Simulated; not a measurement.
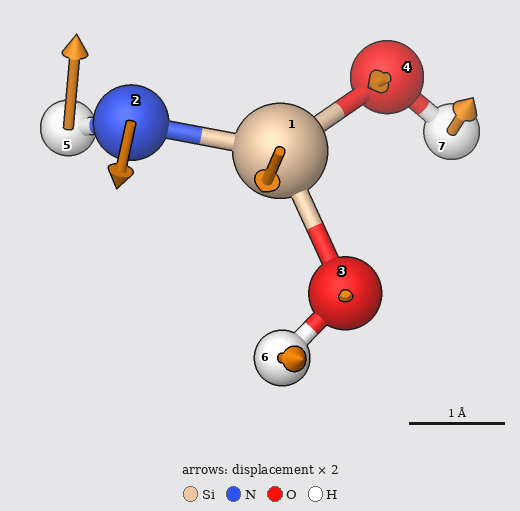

This is a relaxation of SiNH3O2. The starting structure is drawn; orange arrows show the displacements, 2 times their true length. The two geometries are superimposed by the best rigid fit.

The picture is a ball-and-stick view, seen at a tilt.

It is one of the separated products of a reaction.

Theory: RKS PBE0-D4/def2-TZVP.

The input:
```yaml
crystal:
  periodic: [false, false, false]
  atoms:
    - {symbol: Si, position_ang: [-0.493232, -0.188106, 0.066322]}
    - {symbol: N, position_ang: [-0.181880, -1.647037, 0.642904]}
    - {symbol: O, position_ang: [-0.811470, 0.142397, -1.531037]}
    - {symbol: O, position_ang: [-1.240280, 1.062968, 0.841956]}
    - {symbol: H, position_ang: [-0.855174, -2.318823, 0.968561]}
    - {symbol: H, position_ang: [-0.838743, -0.656289, -2.061978]}
    - {symbol: H, position_ang: [-1.816702, 1.586701, 0.282413]}
basis:
  gaussian: {orbitals: def2-TZVP}
hamiltonian: {xc: pbe0, dispersion: d4}
relax: {f_tol: 0.005, max_steps: 200}
```

Launched with:
```bash
dft run in.yaml --threads 8 --pin off --events-out ev --progress --plain --max-ram 19148MiB
```

Describe the change and its energy.

The energy falls by 20.2 kcal/mol in 8 accepted moves (9 points after the start). The largest force component goes from 2.8 to 0.0039 eV/Å. The line search rejected the trial step at point 5 of the run, counted from 0. The largest move after the best rigid fit is that of H5, 0.56 Å. By element the largest moves are H 0.56 Å, Si 0.43 Å, N 0.42 Å, O 0.18 Å. Near-neighbour distances that change, for instance: Si1–O3 1.662 → 1.623 Å, Si1–O4 1.651 → 1.619 Å, Si1–N2 1.599 → 1.576 Å. Among the angles between lasting bonds that change: N2–Si1–O4 127.6° → 133.1°, O3–Si1–O4 102.4° → 106.0°, N2–Si1–O3 124.4° → 120.9°. Among other motions, groups turn about Si1–O4 by about 25°.

Time and hardware: the PBE0-D4/def2-TZVP relaxation behind this (7 atoms in its input) needed 11 s on 8 threads of Arm Neoverse V1. The host was shared with other jobs. The program was a development build.
